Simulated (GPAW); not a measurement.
# Settings that the conductance of a Cu chain with one bond drawn out by 0.6 Å needs, part 4 of 4

Wanted: a convergence study of zero-bias transport through a Cu chain with one bond drawn out by 0.6 Å, with run times.

GPAW 26.7.0; GPAW LCAO, PAW setups; Landauer transmission from Green's functions with principal layers (ASE), zero bias.

So far, conductance (G₀): step 2 (base settings) 0.984; step 13 (energies [-3, 3, 0.2] eV) 1.05; step 14 (energies [-3, 3, 0.1] eV) 0.963; step 15 (energies [-3, 3, 0.025] eV) 0.965; step 16 (energies [-3, 3, 0.0125] eV) 0.962.

## (19) Varying the periods in a principal layer (continued)

Not self-consistent under bias; the bias window is split evenly. Current through one cell, from the zero-bias transmission against bias:

| bias (V) | current through one cell, from the zero-bias transmission (μA) |
| --- | --- |
| 0.100 | 7.77 |
| 0.200 | 16.0 |
| 0.500 | 46.0 |
| 1.000 | 105 |
| 1.500 | 157 |
| 2.000 | 204 |

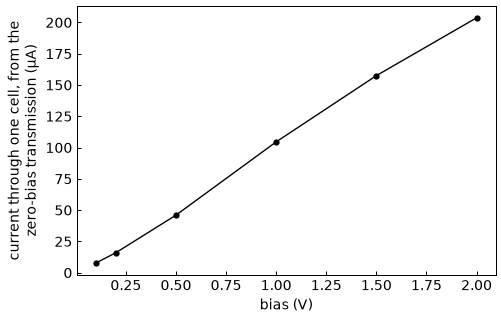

Current through one cell, from the zero-bias transmission against bias.

The conductance, 0.993 G₀, lies 0.8 % above that of the base run. Couplings past the next layer reach 0.0072 eV, small for the conductance, though enough to leave ripples in T(E); the matrix elements of the cell's first layer differ from the bulk lead's by up to 0.011 eV. That layer keeps its own values in the calculation, and only beyond it is the lead taken as perfect.

## (20) Periods in a principal layer

File run.py:

```python
import json
import numpy as np
from ase import Atoms
from ase.transport.calculators import TransportCalculator
from gpaw import GPAW, FermiDirac
from gpaw.lcao.tools import get_lcao_hamiltonian
from scipy.linalg import eigh

# The junction with lead layers at both ends, along the third cell vector
device = Atoms(
    ['Cu', 'Cu', 'Cu', 'Cu', 'Cu', 'Cu', 'Cu', 'Cu', 'Cu', 'Cu'],
    positions=[
        [4.50000, 4.50000, 1.15000],
        [4.50000, 4.50000, 3.45000],
        [4.50000, 4.50000, 5.75000],
        [4.50000, 4.50000, 8.05000],
        [4.50000, 4.50000, 10.35000],
        [4.50000, 4.50000, 13.25000],
        [4.50000, 4.50000, 15.55000],
        [4.50000, 4.50000, 17.85000],
        [4.50000, 4.50000, 20.15000],
        [4.50000, 4.50000, 22.45000]],
    cell=[[9.0, 0.0, 0.0], [0.0, 9.0, 0.0], [0.0, 0.0, 23.6]],
    pbc=True)

# One principal layer of the lead: the first 4 atoms of the device
lead = Atoms(
    ['Cu', 'Cu', 'Cu', 'Cu'],
    positions=[
        [4.50000, 4.50000, 1.15000],
        [4.50000, 4.50000, 3.45000],
        [4.50000, 4.50000, 5.75000],
        [4.50000, 4.50000, 8.05000]],
    cell=[[9.0, 0.0, 0.0], [0.0, 9.0, 0.0], [0.0, 0.0, 9.2]],
    pbc=True)

settings = dict(mode='lcao', basis='dzp', xc='PBE', h=0.2,
                occupations=FermiDirac(0.1), maxiter=250,
                mixer=dict(beta=0.1, nmaxold=8, weight=100.0),
                convergence=dict(density=0.0001))
energies = np.arange(-3, 3 + 1e-9, 0.075)
eta = 0.0001
n1, n2 = 1, 1
# k and -k transmit alike, so half of the mesh across the current serves
mesh = [(i, j) for i in range(n1) for j in range(n2) if (i, j) <= (-i % n1, -j % n2)]
weights = np.array([1 if (i, j) == (-i % n1, -j % n2) else 2 for i, j in mesh]) / (n1 * n2)

# [... helper functions left out ...]
fermi_lead = ground_state(lead, (1, 1, 12), 'lead.txt')
fermi_device = ground_state(device, (1, 1, 3), 'device.txt')
# [... loop over the mesh left out, but for ...]
        # Shift the lead onto the potential of the device's first layer
        shift = ((H[:, 0, 0] - H0[:, 0, 0]) / S0[0, 0]).real.mean()
# [...]
kT = 8.617333e-5 * 500
bias = [0.1, 0.2, 0.5, 1.0, 1.5, 2.0]
# [... integrals and printing left out ...]
```

Started as:

```
OMP_NUM_THREADS=1 OPENBLAS_NUM_THREADS=1 python run.py
```

The log of the run:

```text
basis functions: device 150, principal layer 60
Fermi level: lead -3.6827 eV, device -3.6899 eV; lead shifted by -0.0061 eV
largest coupling past the next layer 1.26e-15 eV, largest misfit of the first layer 0.049 eV
  E-E_F (eV)   T (one spin)  [channel counts left out]
    -3.000    1.8063e-01
    -2.925    2.1108e-01
    -2.850    2.4235e-01
[...]
2.925    9.6666e-01
     3.000    9.6693e-01
conductance at 500 K: 0.98455 G0 a cell; thermopower 16.91 uV/K
current from the zero-bias T(E) at 0.1 V: 7.7023 uA
current from the zero-bias T(E) at 0.2 V: 15.856 uA
current from the zero-bias T(E) at 0.5 V: 45.712 uA
current from the zero-bias T(E) at 1.0 V: 103.87 uA
current from the zero-bias T(E) at 1.5 V: 156.5 uA
current from the zero-bias T(E) at 2.0 V: 202.66 uA
```

It took 32 s on 1 thread of Arm Neoverse V2, shared host; peak memory 0.8 GiB.

One spin. The transmission, zone mean by energy, zero at the Fermi level:

| energy (eV) | transmission, zone mean |
| --- | --- |
| -3.000 | 0.181 |
| -2.475 | 0.408 |
| -2.025 | 0.572 |
| -1.500 | 0.739 |
| -0.975 | 1.31 |
| -0.525 | 1.94 |
| -0.300 | 2.30 |
| 0.000 | 0.931 |
| 0.525 | 0.943 |
| 0.975 | 0.945 |
| 1.500 | 0.949 |
| 2.025 | 0.957 |
| 2.475 | 0.963 |
| 3.000 | 0.967 |

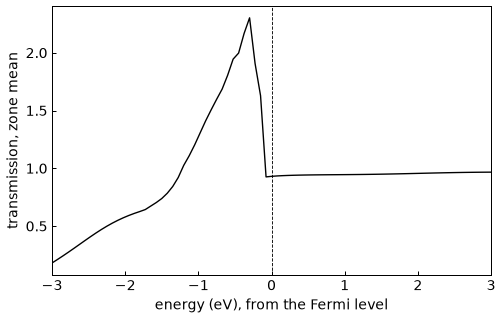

Transmission, zone mean, plotted against energy.

The conductance equals that of the base run to 0.2 %. Couplings past the next layer reach 1.3e-15 eV, small enough to drop; the matrix elements of the cell's first layer differ from the bulk lead's by up to 0.049 eV. That layer keeps its own values in the calculation, and only beyond it is the lead taken as perfect.

## (21) Convergence in the periods in a principal layer

The runs and the base run on one axis.

This step: convergence of the conductance (GPAW 26.7.0).

The conductance by periods in a principal layer:

| periods in a principal layer | conductance (G₀) |
| --- | --- |
| 2.000 | 0.993 |
| 3.000 | 0.984 |
| 4.000 | 0.985 |

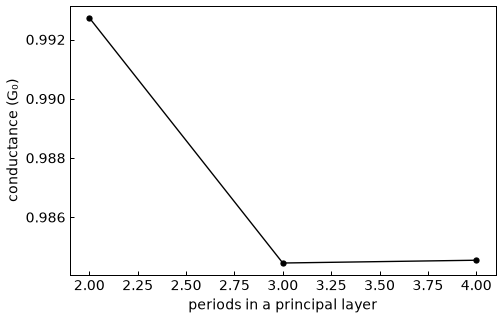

Conductance against periods in a principal layer.

## (22) Outcome

```json
{
  "conductance at the base settings": "0.984 G₀",
  "range over the lead periods between scatterer and principal layer (0 to 6)": "0.959 to 0.984 G₀",
  "range over the smearing (0.01 to 0.4 eV)": "0.928 to 1.64 G₀",
  "range over the energy step (0.0125 to 0.2 eV)": "0.962 to 1.05 G₀",
  "range over the periods in a principal layer (2 to 4)": "0.984 to 0.993 G₀"
}
```

In words: At the base settings the conductance, averaged at 500 K, is 0.984 G₀. In the lead periods between scatterer and principal layer, no value tried moves the conductance by 3 %. The smearing of the SCF moves the conductance between 0.928 and 1.64 G₀; a narrow width also needs more k-points. In the energy step, 0.1 eV already gives the conductance within 3 % of the finest value tried; currents at finite bias may need more. In the periods in a principal layer, no value tried moves the conductance by 3 %. Over the ranges tried, the smearing moves it most, counted as a ratio. The geometry was built from estimated bond lengths and not relaxed, so the numbers describe this model structure. An evenly spaced straight chain is an idealisation: free chains tend to dimerise, zigzag or, where a band edge lies near the Fermi level, turn magnetic. The currents use the zero-bias T(E) throughout, which holds only while the bias is small against the distance to the nearest feature. Within about eight thermal energies of the Fermi level ln T(E) bends sharply from one computed energy to the next, or the lead's channel count changes, so the thermal averages, above all the thermopower, rest on an interpolation that may be rough.

[Logs are printed without paths, hosts, clocks, repeated set-up lines and the standing remarks that a program may print on its own settings, such as how far it seeks lower states.]

[Hosts, paths, dates, database ids (printed as entryN), source tags and the programs' standing remarks are cut or masked in the printed files.]
